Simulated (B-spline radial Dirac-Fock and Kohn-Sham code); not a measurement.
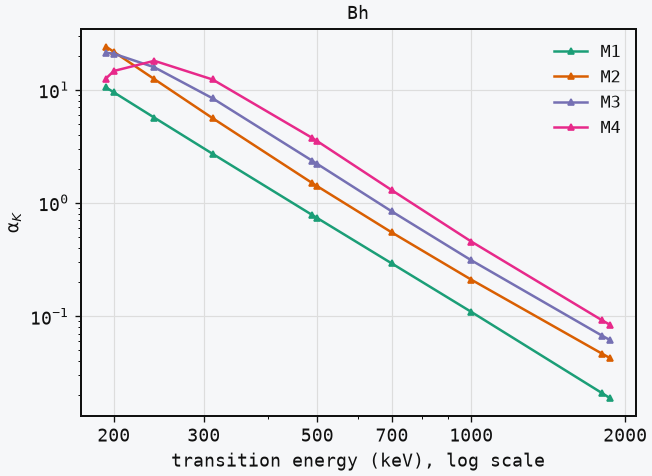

**Figure.** K-shell internal conversion coefficients against transition energy, at the marked points and joined by straight lines (also across edges). It refers to bohrium (Z = 107). The calculation used a Dirac–Hartree–Slater potential of the neutral atom, no hole, surface-current nucleus (a B-spline radial atomic code).

What can be read from it?

M1 goes from 10.5 at 193 keV to 0.0188 at 1870 keV; M2 goes from 24.1 at 193 keV to 0.0425 at 1870 keV; M3 goes from 21.2 at 193 keV to 0.0613 at 1870 keV; M4 goes from 12.6 at 193 keV to 0.0836 at 1870 keV.
